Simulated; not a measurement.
BClH4NO (doublet)

Input

```
crystal:
  periodic: [false, false, false]
  atoms:
    - {symbol: B, position_ang: [-0.671873, 0.192189, -0.582292]}
    - {symbol: Cl, position_ang: [-1.568205, -1.179782, -1.513809]}
    - {symbol: "N", position_ang: [0.866785, 0.131613, -1.277006]}
    - {symbol: O, position_ang: [-0.585375, 0.122179, 0.776052]}
    - {symbol: H, position_ang: [1.478976, 0.811771, -0.821628]}
    - {symbol: H, position_ang: [0.843393, 0.318398, -2.281021]}
    - {symbol: H, position_ang: [1.266059, -0.800466, -1.145365]}
    - {symbol: H, position_ang: [-1.105291, 1.300267, -0.861548]}
basis:
  gaussian: {orbitals: def2-TZVPD}
magnetization: {spin_polarized: true, initial_magnetization: 1}
hamiltonian: {xc: pbe0}
output: {forces: true, orbitals: {seedname: orbitals}}
```

Launched as:

```sh
dft run input.yaml --threads 1 --pin off --max-ram 2610MiB --events-out events.jsonl --progress --plain --runs-dir runs
```

Geometry: B3LYP/6-31G*.

Computed with isolated molecule in a Gaussian basis; Kohn-Sham density functional theory, functional PBE0.

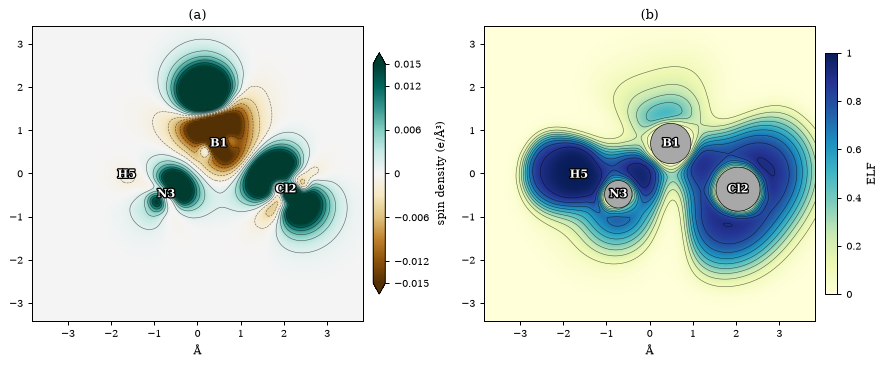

Figure 1. (a) spin density (α minus β); (b) electron localisation function on the plane of atoms B1, N3 and H5. Grey discs cover the atomic cores in the ELF map.

Question: Read the bonding off the picture.

Answer: Atoms in the plane: B, Cl, N and H.
B–N (1.69 Å): the ELF peaks at about 0.95 between the atoms: a polar covalent bond.
B–Cl (1.89 Å): the ELF peaks at about 0.90 between the atoms; a shared but strongly polarised pair.
N–H (1.02 Å): the ELF climbs to about 1 towards the hydrogen, as it does in any bond to H: an ordinary covalent bond to hydrogen.
The ELF also peaks beside Cl2, away from the bonds: non-bonding electrons, paired or unpaired.
The unpaired spin (1 electron) lies mostly on O4 (about 0.8) and H8 (about 0.1), in electrons by Hirshfeld's partition.

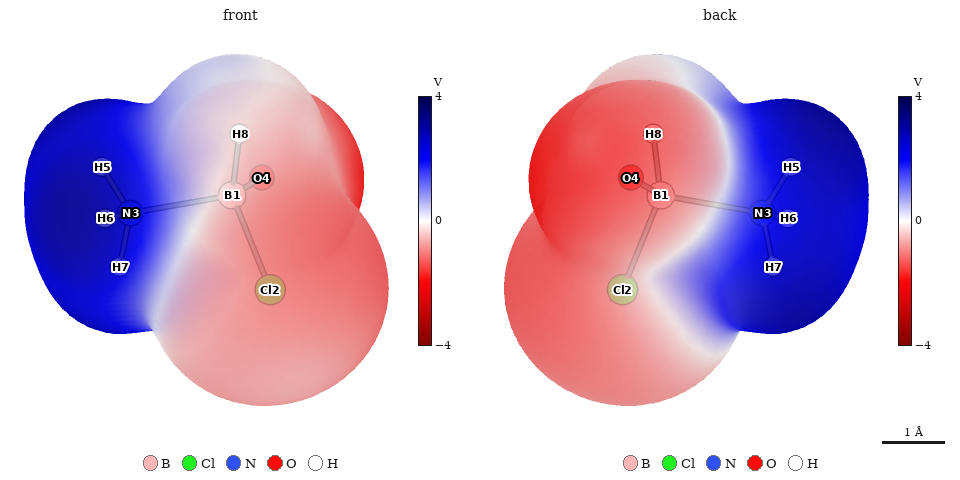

Figure 2. The molecular electrostatic potential painted on the density surface at 0.002 e/bohr³, seen from the front and from behind; red is negative and blue positive.

Question: Where is the surface potential most negative and most positive?

Answer: The most negative region (about −1.8 V, or −42 kcal/mol for a unit charge) lies over O4, the most positive (about +3.1 V, or +71 kcal/mol for a unit charge) over H5 and H6. O4 is a likely acceptor of a hydrogen bond.

Question: How polar is the molecule by this calculation?

Answer: Its dipole moment is 6.21 D.

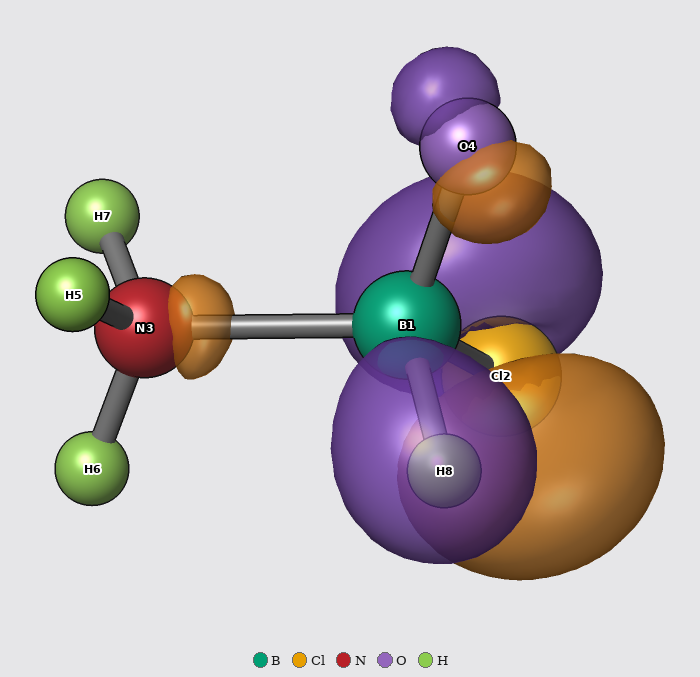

Figure 3. The HOMO (α) at ±0.2 Å⁻³ᐟ² (orange and purple are the two phases), seen from one side.

Question: What is the character of this orbital?

Answer: It lies mainly on Cl2 (about 65 %), H8 (about 15 %), B1 (about 10 %) and O4 (about 5 %). Its energy is −8.01 eV.

Time and hardware: the run behind this (8 atoms in its input) took 46 s (wall time) on one thread of AMD EPYC (Zen 3). The host was shared, and the program was a development build.
